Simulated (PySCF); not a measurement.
## Electronic structure of C$_{5}$H$_{9}$FSi (SMILES FCCCC#C[SiH3]) in real space

The calculation's input:

```
{"job": {"kind": "uv", "xc": "wB97X-D", "basis": "def2-SVPD", "nstates": 8, "ntriplets": 3}, "charge": 0, "multiplicity": 1}
F     -2.567728     0.109417    -1.510839
C     -2.092054    -0.473560    -0.358322
C     -1.733679     0.597022     0.661572
C     -0.517894     1.416171     0.208618
C      0.685312     0.607418     0.188402
C      1.668015    -0.090577     0.179630
Si     3.177712    -1.149461     0.162421
H     -1.213457    -1.063012    -0.640577
H     -2.887773    -1.130270     0.008107
H     -1.521728     0.108727     1.614122
H     -2.591210     1.260654     0.790313
H     -0.367994     2.260402     0.887420
H     -0.701560     1.811725    -0.794614
H      3.973974    -0.810187    -1.019395
H      3.936947    -0.895499     1.390136
H      2.745518    -2.550027     0.109058
```

Run with:

```sh
OMP_NUM_THREADS=1 python probes_run.py task.json out
```

Geometry: GFN2-xTB.

Computed with PySCF, wB97X-D/def2-SVPD, SCF density, gas phase.

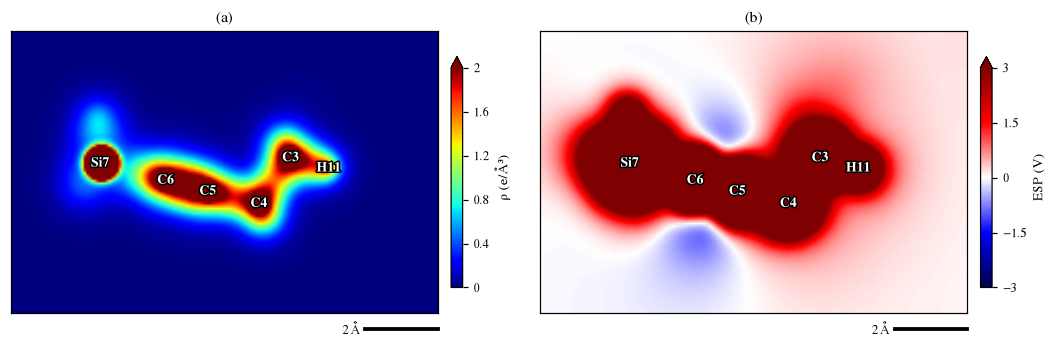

Figure 1. (a) total electron density; (b) electrostatic potential on the plane of atoms C3, C4 and C5.

**Interpret the plot.**

- The section cuts through C, Si and H sites.
- C–C (1.21 Å): ρ at the midpoint is about 2.7 e/Å³.
- C–Si (1.84 Å): ρ is about 0.94 e/Å³ halfway.
- C–H (1.09 Å): the density is about 2 e/Å³ at the midpoint.
- In this plane, outside the dense part of the molecule, the potential is most negative (−0.8 V) near C6.

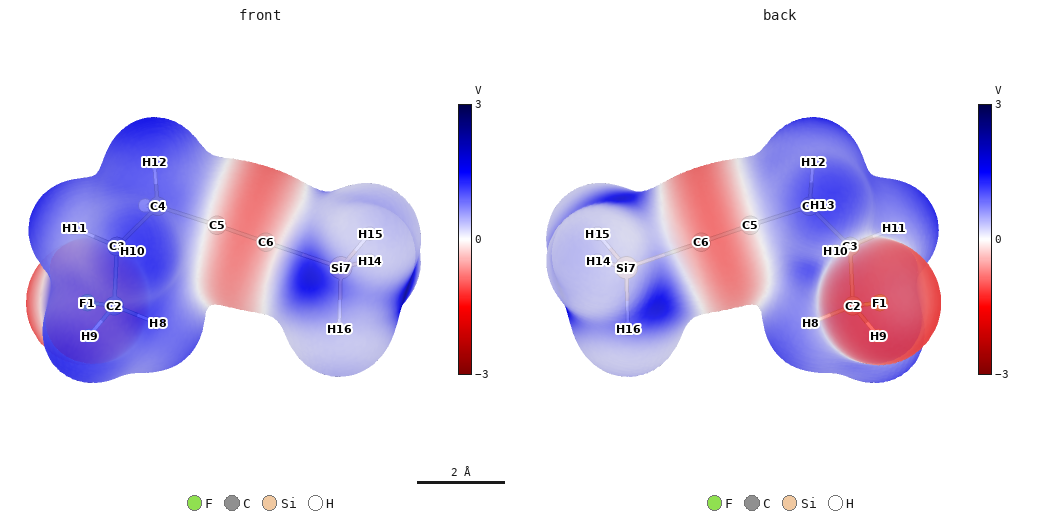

Figure 2. The electrostatic potential painted on the density surface at 0.004 e/bohr³, seen from the front and from behind; the colour scale runs from red (negative) to blue (positive).

**Where is the surface potential most negative and most positive?**

The most negative region (about −1.2 V) lies over F1, the most positive (about +1.9 V) over Si7.

**What dipole moment does the calculation give?**

Its dipole moment is 1.64 D.

Time and hardware: the TDDFT wB97X-D/def2-SVPD run behind this (16 atoms in its input) took 86 s of wall time on one thread of Arm Neoverse N1, with a peak memory of 0.9 GiB. The host was shared, so the time is rough.
